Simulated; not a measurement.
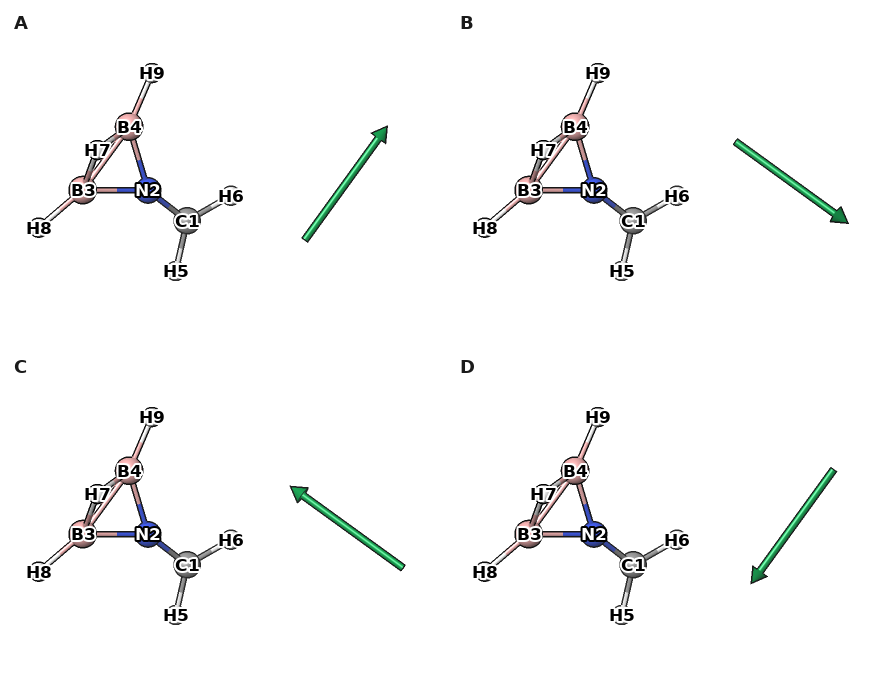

The same molecule four times, each with an arrow. Computed geometry: PBE-D4/def2-SVP optimisation. No frequency run is at hand to confirm it as a minimum. Properties computed with RKS PBE-D4/def2-SVP.

Which arrow points along the dipole moment, from the negative to the positive end?

B. The dipole moment is 0.75 D; it points from the side of H8, H9 to the side of H5, H6 (the outermost atoms at the two ends).

A run of the calculation behind this (9 atoms in its input) took 25 s on 2 threads of Intel Xeon Platinum 8259CL. The host was shared with other jobs. The program was a development build.
